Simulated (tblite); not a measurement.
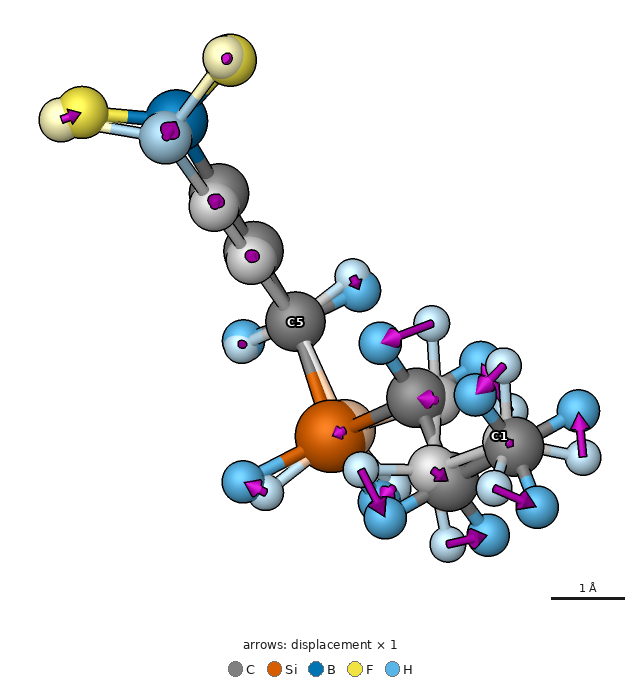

A relaxation of C$_{6}$H$_{11}$BF$_{2}$Si. The starting structure is drawn faded, the final one solid; purple arrows show the displacements, at their true length. The two geometries are superimposed by the best rigid fit.

The picture is a ball-and-stick view, seen from a free direction.

Computed with GFN2-xTB geometry optimisation, gas phase in tblite 0.8.0. 

Question: Which element moves most?

Answer: Hydrogen: up to 0.94 Å, against 0.43 Å for boron.

Question: What happened in the run?

Answer: The energy falls by 29.2 kcal/mol in 139 geometry steps. The atom that moves furthest after the best rigid fit is an H atom (0.94 Å). Largest moves by element: H 0.94 Å, B 0.43 Å, C 0.35 Å, F 0.30 Å, Si 0.22 Å. Among the contacts that change: B–F 1.466 → 1.323 Å, C–Si 1.851 → 1.926 Å, B–C 1.560 → 1.500 Å, C–Si 1.843 → 1.897 Å. Among the angles between lasting bonds that change: C–B–F 117.4° → 123.1°, H–Si–H 104.7° → 110.0°, C–Si–C 112.9° → 107.9°. Groups turn about C–Si by about 40°.

Run time: the GFN2-xTB geometry optimisation behind this (21 atoms in its input) took 2.1 s of wall time on one thread of Arm Neoverse N1, with a peak memory of 0.18 GiB. The host was shared with other jobs.
